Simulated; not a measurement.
## Run report: C$_{3}$H$_{7}$AlO, geometry relaxation

C$_{3}$H$_{7}$AlO, computed with RKS CAM-B3LYP-D4/6-31G.

It belongs to a series of runs on one base structure; here: end point A relaxed.

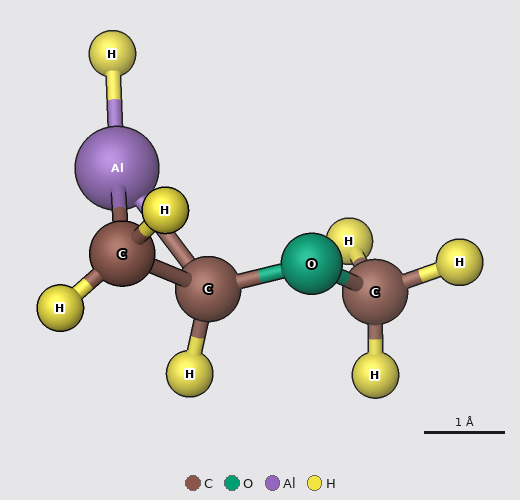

Fig. 1: The structure as given in the input (ball-and-stick view, seen at a tilt). Sticks mark near contacts. Bond lengths as drawn: Al–C 1.99 Å, Al–H 1.61 Å, C–C 1.59 Å, C–H 1.04 to 1.15 Å and C–O 1.38 to 1.40 Å.

**Key numbers**

| quantity | value |
| --- | --- |
| outcome | converged |
| total energy | −11861.5202 eV |
| mean-field energy | −11861.3335 eV |
| largest force (length of the vector) at the end | 0.016 eV/Å |
| hardware | 1 thread of Arm Neoverse V1, 24 GiB of memory available, shared host |
| wall time | 54 s |
| peak memory | 0.17 GiB |

**The input**
```yaml
crystal:
  periodic: [false, false, false]
  atoms:
    - { symbol: C, position_ang: [-1.4932, -1.1069, 0.3349] }
    - { symbol: O, position_ang: [-0.6938, -0.468, -0.6269] }
    - { symbol: C, position_ang: [0.5196, -0.2147, -0.0268] }
    - { symbol: C, position_ang: [1.5301, 0.6251, -0.921] }
    - { symbol: Al, position_ang: [0.7988, 1.6444, 0.6269] }
    - { symbol: H, position_ang: [-2.5341, -1.2094, -0.1465] }
    - { symbol: H, position_ang: [-1.1253, -2.0523, 0.6463] }
    - { symbol: H, position_ang: [-1.6522, -0.3838, 1.1997] }
    - { symbol: H, position_ang: [1.078, -1.0805, 0.4662] }
    - { symbol: H, position_ang: [2.5283, 0.3232, -0.855] }
    - { symbol: H, position_ang: [1.0066, 0.8855, -1.8799] }
    - { symbol: H, position_ang: [0.1142, 2.9822, 1.2161] }
basis:
  gaussian: { orbitals: "6-31G" }
hamiltonian:
  xc: cam_b3lyp
  dispersion: d4
relax:
  f_tol: 0.015
  max_steps: 40
```

Launched with:
```bash
dft run input.yaml --threads 1 --pin off --max-ram 2048MiB --backend cpu --events-out ev --progress --plain --runs-dir out
```

**The program's output**
```
The last accepted step is kept in [file] (removed where the run ends without a failure and the disk answers)
Engine: dft, aarch64-unknown-linux-gnu
Functional definition: CAM-B3LYP
  parameter alpha = 0.19
  parameter beta = 0.46
  parameter omega = 0.33/bohr
  parameter ac = 0.81
  exchange = (1 - alpha - beta)*b88_x + beta*b88_x_sr(omega) + alpha*exact_x + beta*exact_x_lr(omega)
  correlation = (1 - ac)*vwn5_c + ac*lyp_c
892 factors; integrals over basis functions are off by at most 1.9e-4 eV
375 factors; integrals over basis functions are off by at most 5.1e-7 eV
mean field evaluation 1: about -11854.4160 eV, gradient 4.8e1 eV
mean field evaluation 2: about -11848.1604 eV, gradient 6.9e1 eV
mean field evaluation 4: about -11860.6251 eV, gradient 4.1e0 eV
mean field evaluation 8: about -11860.6501 eV, gradient 7.2e-2 eV
mean field evaluation 16: about -11860.6501 eV, gradient 1.0e-4 eV
mean field -11860.65012173 eV, -435.8708525362 hartree, gradient 2.9e-5 eV, S^2 0.000000; 0 other end points of the search recorded, 0 dependent functions left out
the calculation of the forces begins
reference -11860.65024928 eV, -435.8708572237 hartree; 23, 23 occupied and 40, 40 virtual orbitals, 892 factors
relax step   1: F+E_penalty+E_count = -11860.84039457 eV  Δ(F+E_penalty+E_count) = +0.000e0 eV  max|allowed force component| = 4.319e0 eV/Å  Δτ_max = 0.0000 Å  (29 SCF iters, accepted)
these checks for a lower state are left out or cut short: starts, cluster_reference, orbital_swaps, neighbouring_geometries, increment
892 factors; integrals over basis functions are off by at most 1.8e-4 eV
375 factors; integrals over basis functions are off by at most 4.9e-7 eV
mean field -11861.22685390 eV, -435.8920470524 hartree, gradient 1.8e-5 eV, S^2 0.000000; 0 other end points of the search recorded, 0 dependent functions left out
[... from here on the field's lines of each further geometry are left out, up to the last ...]
relax step   2: F+E_penalty+E_count = -11861.41475700 eV  Δ(F+E_penalty+E_count) = -5.744e-1 eV  max|allowed force component| = 1.356e0 eV/Å  Δτ_max = 0.1728 Å  (32 SCF iters, accepted)
relax step   3: F+E_penalty+E_count = -11861.50982028 eV  Δ(F+E_penalty+E_count) = -9.506e-2 eV  max|allowed force component| = 2.542e-1 eV/Å  Δτ_max = 0.1426 Å  (32 SCF iters, accepted)
relax step   4: F+E_penalty+E_count = -11861.51776201 eV  Δ(F+E_penalty+E_count) = -7.942e-3 eV  max|allowed force component| = 1.059e-1 eV/Å  Δτ_max = 0.0653 Å  (30 SCF iters, accepted)
relax step   5: F+E_penalty+E_count = -11861.51914977 eV  Δ(F+E_penalty+E_count) = -1.388e-3 eV  max|allowed force component| = 3.600e-2 eV/Å  Δτ_max = 0.0274 Å  (32 SCF iters, accepted)
relax step   6: F+E_penalty+E_count = -11861.51936883 eV  Δ(F+E_penalty+E_count) = -2.191e-4 eV  max|allowed force component| = 4.822e-2 eV/Å  Δτ_max = 0.0245 Å  (32 SCF iters, accepted)
relax step   7: F+E_penalty+E_count = -11861.51962373 eV  Δ(F+E_penalty+E_count) = -2.549e-4 eV  max|allowed force component| = 2.767e-2 eV/Å  Δτ_max = 0.0114 Å  (26 SCF iters, accepted)
relax step   8: F+E_penalty+E_count = -11861.51977738 eV  Δ(F+E_penalty+E_count) = -1.536e-4 eV  max|allowed force component| = 1.945e-2 eV/Å  Δτ_max = 0.0148 Å  (27 SCF iters, accepted)
relax step   9: F+E_penalty+E_count = -11861.51989437 eV  Δ(F+E_penalty+E_count) = -1.170e-4 eV  max|allowed force component| = 1.671e-2 eV/Å  Δτ_max = 0.0129 Å  (26 SCF iters, accepted)
relax step  10: F+E_penalty+E_count = -11861.52002494 eV  Δ(F+E_penalty+E_count) = -1.306e-4 eV  max|allowed force component| = 1.552e-2 eV/Å  Δτ_max = 0.0138 Å  (31 SCF iters, accepted)
the calculation of the forces begins
reference -11861.33345955 eV, -435.8959647378 hartree; 23, 23 occupied and 40, 40 virtual orbitals, 892 factors
relax step  11: F+E_penalty+E_count = -11861.52008700 eV  Δ(F+E_penalty+E_count) = -6.206e-5 eV  max|allowed force component| = 1.034e-2 eV/Å  Δτ_max = 0.0098 Å  (26 SCF iters, accepted)
892 factors; integrals over basis functions are off by at most 1.8e-4 eV
375 factors; integrals over basis functions are off by at most 5.0e-7 eV
mean field evaluation 96: about -11861.3333 eV, gradient 5.2e-3 eV
```

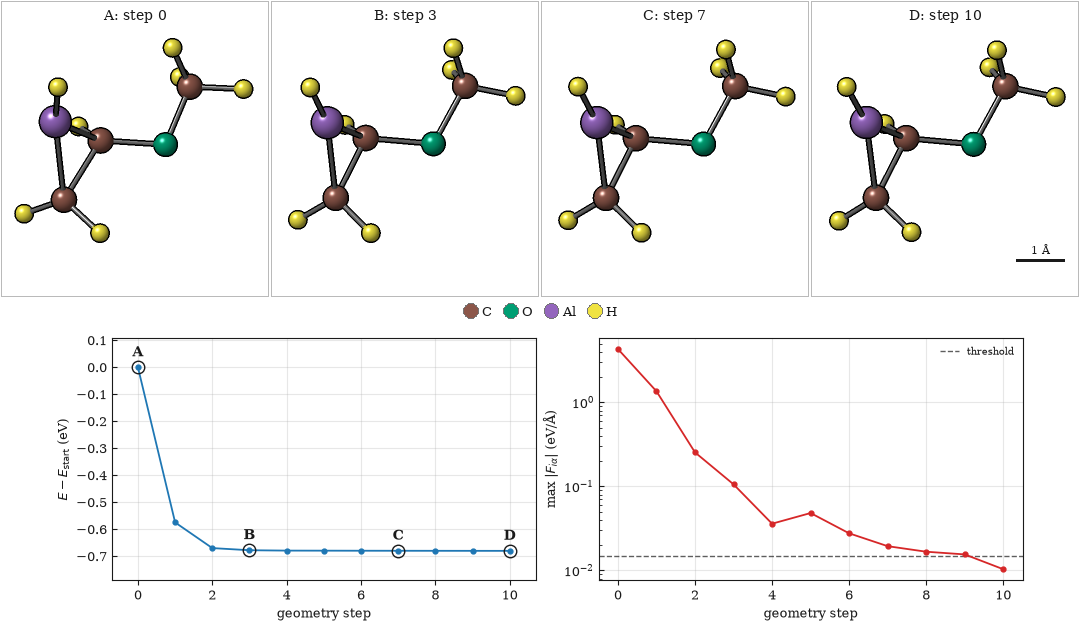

Fig. 2: Frames of the relaxation (ball-and-stick view, seen at a tilt) above the curves, on which the letters mark them (the first geometry is step 0 here and step 1 in the log).

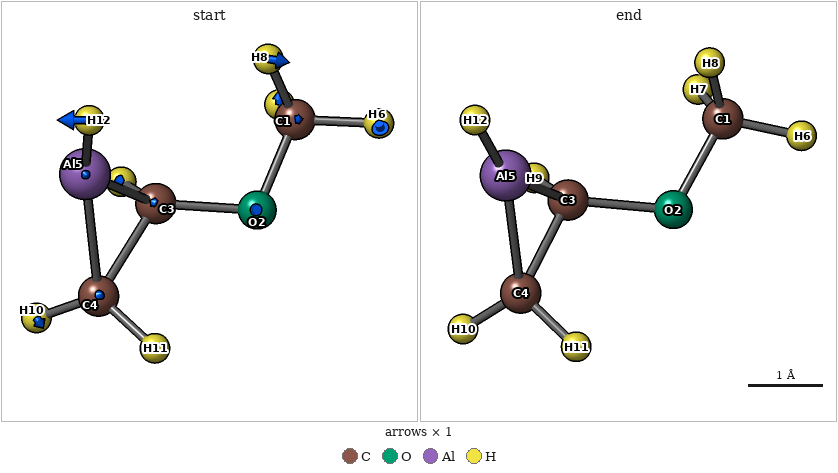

Fig. 3: Before (left) and after (right) the relaxation, at one scale (ball-and-stick view, seen at a tilt). The blue arrows give the displacements, at true length. The atom that moves furthest after the best rigid fit is H12 (0.45 Å). By element the largest moves are H 0.45 Å, O 0.16 Å, C 0.12 Å, Al 0.09 Å. Among the contacts that change: C1–H6 1.151 → 1.090 Å, O2–C3 1.377 → 1.435 Å, C4–Al5 1.992 → 1.941 Å, C3–H9 1.142 → 1.095 Å. Among the angles that change: H10–C4–H11 124.5° → 110.6°, C3–Al5–H12 146.6° → 159.8°, Al5–C4–H10 116.7° → 126.3°. After 10 geometry steps the energy has fallen by 0.680 eV. Largest force component: 4.3 eV/Å at the start, 0.01 eV/Å at the end. (Atoms are counted from 1 in the order of the input.)

```
mean field -11861.33333018 eV, -435.8959599836 hartree, gradient 2.5e-5 eV, S^2 0.000000; 1 other end points of the search recorded, 0 dependent functions left out
the calculation of the forces begins
reference -11861.33345955 eV, -435.8959647378 hartree; 23, 23 occupied and 40, 40 virtual orbitals, 892 factors
Total energy: -11861.52021638 eV, -435.9028279246 hartree
Atom 0 at    -1.597932    -1.158489     0.299980 Å, force    -0.001583    -0.005144     0.005825 eV/Å
Atom 1 at    -0.621404    -0.612808    -0.599250 Å, force    -0.001096    -0.001094    -0.000785 eV/Å
Atom 2 at     0.572984    -0.153584     0.049894 Å, force     0.000117     0.008910     0.002040 eV/Å
Atom 3 at     1.451375     0.707259    -0.903978 Å, force     0.010060    -0.010344     0.006273 eV/Å
Atom 4 at     0.761806     1.727711     0.596433 Å, force    -0.005879     0.004264     0.000198 eV/Å
Atom 5 at    -2.448410    -1.464581    -0.308757 Å, force     0.002842     0.002590     0.002957 eV/Å
Atom 6 at    -1.202727    -2.029931     0.838525 Å, force    -0.003398     0.004549    -0.004221 eV/Å
Atom 7 at    -1.916416    -0.408346     1.037312 Å, force     0.002668    -0.002343    -0.005482 eV/Å
Atom 8 at     1.109150    -0.971134     0.542492 Å, force     0.002609     0.000217    -0.007917 eV/Å
Atom 9 at     2.477899     0.367253    -1.035232 Å, force    -0.005299     0.002689    -0.002190 eV/Å
Atom 10 at     0.972831     0.867910    -1.872431 Å, force    -0.002243    -0.002711     0.004288 eV/Å
Atom 11 at     0.517844     3.073539     1.389012 Å, force     0.001204    -0.001583    -0.000987 eV/Å
Dipole moment:     0.011823     0.076922     0.375537 e Å
```

**Trajectory as extended XYZ (Å, eV, eV/Å), 11 frames, from step=1 to step=11**
```
12
Properties=species:S:1:pos:R:3:forces:R:3 step=1 energy=-11860.84039
C    -1.4932   -1.1069    0.3349   -4.3186   1.7579  -0.1521
O    -0.6938   -0.4680   -0.6269   -0.1076  -0.6723  -0.7136
C     0.5196   -0.2147   -0.0268    3.9405   0.6948   1.2970
C     1.5301    0.6251   -0.9210   -3.3690   1.2349   0.4404
Al    0.7988    1.6444    0.6269   -0.5841  -0.1000  -0.5656
H    -2.5341   -1.2094   -0.1465    1.5279  -0.2190   0.7108
H    -1.1253   -2.0523    0.6463    0.5059  -0.9658   0.4203
H    -1.6522   -0.3838    1.1997    0.3625  -1.0607  -0.5137
H     1.0780   -1.0805    0.4662   -1.1042   0.6271  -0.7508
H     2.5283    0.3232   -0.8550    1.4910  -0.7371  -0.6958
H     1.0066    0.8855   -1.8799    1.2487  -0.3005   0.5203
H     0.1142    2.9822    1.2161    0.4070  -0.2592   0.0027
12
Properties=species:S:1:pos:R:3:forces:R:3 step=2 energy=-11861.41476
C    -1.5653   -1.1303    0.3235   -1.1244   0.4662  -0.0809
O    -0.6483   -0.5285   -0.5966   -0.5634  -0.3222  -0.3103
C     0.5658   -0.1779    0.0232    1.3560   0.4134   0.3764
C     1.5061    0.6803   -0.9157   -0.9602   0.2108   0.6837
Al    0.7648    1.7058    0.6002   -0.0543  -0.2196  -0.2929
H    -2.5303   -1.2907   -0.2051    0.6830   0.0940   0.2405
H    -1.1930   -2.0805    0.6926    0.1585  -0.3379   0.1304
H    -1.7379   -0.4524    1.1870    0.0552  -0.2694  -0.2633
H     1.1025   -1.0355    0.4779   -0.3448   0.2908  -0.1832
H     2.5142    0.2885   -0.9378    0.2131   0.0570  -0.3721
H     1.0425    0.9022   -1.8871    0.3956  -0.2197   0.1141
H     0.2560    3.0638    1.2718    0.1855  -0.1633  -0.0422
12
Properties=species:S:1:pos:R:3:forces:R:3 step=3 energy=-11861.50982
C    -1.5970   -1.1472    0.3138    0.2542  -0.0864   0.0803
O    -0.6301   -0.5770   -0.5857   -0.1090   0.0067  -0.0331
C     0.5850   -0.1641    0.0533    0.1917   0.2028  -0.0729
C     1.4738    0.7048   -0.9060   -0.0795  -0.1343   0.2128
Al    0.7602    1.7181    0.5952   -0.0802   0.0503  -0.1193
H    -2.4967   -1.3329   -0.2652   -0.0849  -0.0385  -0.0783
H    -1.2277   -2.0936    0.7398   -0.0688   0.0995  -0.0420
H    -1.8170   -0.4578    1.1390   -0.0228   0.0335   0.0103
H     1.1116   -0.9971    0.5191    0.0509  -0.1157   0.0472
H     2.5103    0.3704   -1.0014   -0.1354   0.0250   0.0039
H     1.0149    0.8406   -1.8865    0.0142   0.0251  -0.0149
H     0.3897    3.0805    1.3185    0.0694  -0.0679   0.0059
12
Properties=species:S:1:pos:R:3:forces:R:3 step=4 energy=-11861.51776
C    -1.5951   -1.1509    0.3093    0.0604  -0.0187  -0.0079
O    -0.6252   -0.5857   -0.5879   -0.0374  -0.0177   0.0404
C     0.5859   -0.1609    0.0588   -0.0037   0.0555  -0.1059
C     1.4571    0.7061   -0.9030    0.0336  -0.0637   0.0326
Al    0.7462    1.7266    0.5838    0.0153   0.0429   0.0395
H    -2.4775   -1.3764   -0.2885   -0.0093  -0.0113   0.0128
H    -1.2193   -2.0746    0.7718   -0.0218   0.0447  -0.0161
H    -1.8519   -0.4399    1.1072   -0.0119  -0.0100  -0.0187
H     1.1180   -0.9944    0.5249   -0.0001  -0.0109   0.0246
H     2.4900    0.3732   -1.0055   -0.0003   0.0426   0.0048
H     1.0007    0.8415   -1.8848   -0.0321  -0.0238   0.0014
H     0.4480    3.0804    1.3478    0.0073  -0.0296  -0.0074
12
Properties=species:S:1:pos:R:3:forces:R:3 step=5 energy=-11861.51915
C    -1.5960   -1.1510    0.3077   -0.0006   0.0172  -0.0204
O    -0.6271   -0.5868   -0.5901    0.0107  -0.0103   0.0048
C     0.5853   -0.1589    0.0543   -0.0291  -0.0196   0.0096
C     1.4552    0.7056   -0.9051   -0.0076  -0.0099  -0.0360
Al    0.7479    1.7281    0.5824    0.0069   0.0193   0.0334
H    -2.4714   -1.4006   -0.2929    0.0258   0.0070   0.0199
H    -1.2129   -2.0602    0.7888    0.0037   0.0031   0.0039
H    -1.8717   -0.4305    1.0908   -0.0032  -0.0127  -0.0150
H     1.1148   -0.9916    0.5272   -0.0108   0.0084  -0.0019
H     2.4914    0.3856   -1.0077    0.0072  -0.0025   0.0032
H     0.9939    0.8325   -1.8862   -0.0032   0.0028   0.0024
H     0.4675    3.0727    1.3649    0.0003  -0.0029  -0.0040
12
Properties=species:S:1:pos:R:3:forces:R:3 step=6 energy=-11861.51937
C    -1.5951   -1.1479    0.3057   -0.0059  -0.0029  -0.0316
O    -0.6214   -0.5958   -0.5941    0.0017  -0.0026   0.0482
C     0.5868   -0.1633    0.0546   -0.0258   0.0154  -0.0454
C     1.4514    0.7059   -0.9055    0.0129  -0.0027   0.0142
Al    0.7492    1.7231    0.5900    0.0007  -0.0084  -0.0132
H    -2.4646   -1.4126   -0.2963    0.0115   0.0064   0.0069
H    -1.2114   -2.0466    0.8049    0.0021  -0.0062   0.0155
H    -1.8802   -0.4154    1.0736   -0.0024  -0.0051  -0.0034
H     1.1193   -0.9944    0.5261   -0.0016  -0.0028   0.0046
H     2.4880    0.3888   -1.0132    0.0036  -0.0031  -0.0086
H     0.9831    0.8353   -1.8828    0.0045   0.0042   0.0010
H     0.4719    3.0678    1.3710   -0.0013   0.0077   0.0117
12
Properties=species:S:1:pos:R:3:forces:R:3 step=7 energy=-11861.51962
C    -1.5956   -1.1492    0.3054   -0.0027   0.0019  -0.0110
O    -0.6233   -0.5952   -0.5939    0.0057  -0.0064   0.0156
C     0.5848   -0.1613    0.0528   -0.0277   0.0093  -0.0184
C     1.4517    0.7060   -0.9068    0.0081  -0.0005   0.0123
Al    0.7508    1.7246    0.5889    0.0051  -0.0082  -0.0033
H    -2.4608   -1.4232   -0.2979    0.0043   0.0003   0.0008
H    -1.2076   -2.0419    0.8125    0.0010  -0.0007   0.0049
H    -1.8894   -0.4142    1.0676   -0.0003  -0.0026   0.0016
H     1.1156   -0.9921    0.5269    0.0058   0.0020   0.0006
H     2.4877    0.3868   -1.0152   -0.0004  -0.0031  -0.0063
H     0.9840    0.8380   -1.8841    0.0018   0.0028   0.0004
H     0.4791    3.0664    1.3777   -0.0007   0.0052   0.0028
12
Properties=species:S:1:pos:R:3:forces:R:3 step=8 energy=-11861.51978
C    -1.5965   -1.1509    0.3045   -0.0015   0.0007   0.0089
O    -0.6247   -0.5964   -0.5943    0.0072  -0.0046  -0.0051
C     0.5819   -0.1590    0.0515   -0.0194   0.0021  -0.0060
C     1.4515    0.7065   -0.9071    0.0084  -0.0001   0.0113
Al    0.7543    1.7256    0.5903    0.0021  -0.0037   0.0017
H    -2.4562   -1.4370   -0.3007    0.0007  -0.0015  -0.0003
H    -1.2037   -2.0361    0.8219   -0.0020   0.0041  -0.0048
H    -1.9005   -0.4124    1.0594    0.0016  -0.0025  -0.0006
H     1.1131   -0.9889    0.5272    0.0070   0.0045   0.0037
H     2.4859    0.3829   -1.0184   -0.0035  -0.0022  -0.0053
H     0.9831    0.8435   -1.8833   -0.0016   0.0031  -0.0010
H     0.4888    3.0670    1.3830    0.0011   0.0000  -0.0025
12
Properties=species:S:1:pos:R:3:forces:R:3 step=9 energy=-11861.51989
C    -1.5972   -1.1530    0.3034   -0.0011  -0.0039   0.0167
O    -0.6250   -0.5998   -0.5956    0.0060  -0.0032  -0.0107
C     0.5787   -0.1571    0.0505   -0.0117   0.0050  -0.0029
C     1.4512    0.7071   -0.9067    0.0111  -0.0059   0.0134
Al    0.7573    1.7261    0.5923   -0.0010   0.0010   0.0025
H    -2.4525   -1.4490   -0.3033   -0.0009  -0.0008   0.0000
H    -1.2013   -2.0318    0.8295   -0.0043   0.0068  -0.0089
H    -1.9090   -0.4107    1.0515    0.0034  -0.0022  -0.0035
H     1.1112   -0.9843    0.5298    0.0067   0.0032   0.0022
H     2.4835    0.3781   -1.0224   -0.0055   0.0006  -0.0055
H     0.9812    0.8508   -1.8814   -0.0043   0.0016   0.0003
H     0.4989    3.0684    1.3864    0.0016  -0.0022  -0.0037
12
Properties=species:S:1:pos:R:3:forces:R:3 step=10 energy=-11861.52002
C    -1.5979   -1.1564    0.3015   -0.0031  -0.0049   0.0155
O    -0.6240   -0.6063   -0.5976    0.0032  -0.0010  -0.0089
C     0.5745   -0.1545    0.0500    0.0049   0.0026  -0.0028
C     1.4510    0.7075   -0.9051    0.0094  -0.0073   0.0073
Al    0.7602    1.7274    0.5950   -0.0029   0.0028   0.0010
H    -2.4493   -1.4610   -0.3066    0.0006   0.0006   0.0019
H    -1.2006   -2.0294    0.8363   -0.0053   0.0083  -0.0092
H    -1.9159   -0.4094    1.0422    0.0036  -0.0040  -0.0049
H     1.1099   -0.9769    0.5348    0.0004   0.0020   0.0045
H     2.4800    0.3716   -1.0286   -0.0072   0.0026  -0.0033
H     0.9771    0.8603   -1.8768   -0.0044   0.0019   0.0017
H     0.5120    3.0719    1.3888    0.0008  -0.0036  -0.0028
12
Properties=species:S:1:pos:R:3:forces:R:3 step=11 energy=-11861.52009
C    -1.5979   -1.1585    0.3000   -0.0016  -0.0051   0.0058
O    -0.6214   -0.6128   -0.5992   -0.0011  -0.0011  -0.0008
C     0.5730   -0.1536    0.0499    0.0001   0.0089   0.0020
C     1.4514    0.7073   -0.9040    0.0101  -0.0103   0.0063
Al    0.7618    1.7277    0.5964   -0.0059   0.0043   0.0002
H    -2.4484   -1.4646   -0.3088    0.0028   0.0026   0.0030
H    -1.2027   -2.0299    0.8385   -0.0034   0.0045  -0.0042
H    -1.9164   -0.4083    1.0373    0.0027  -0.0023  -0.0055
H     1.1092   -0.9711    0.5425    0.0026   0.0002  -0.0079
H     2.4779    0.3673   -1.0352   -0.0053   0.0027  -0.0022
H     0.9728    0.8679   -1.8724   -0.0022  -0.0027   0.0043
H     0.5178    3.0735    1.3890    0.0012  -0.0016  -0.0010
```
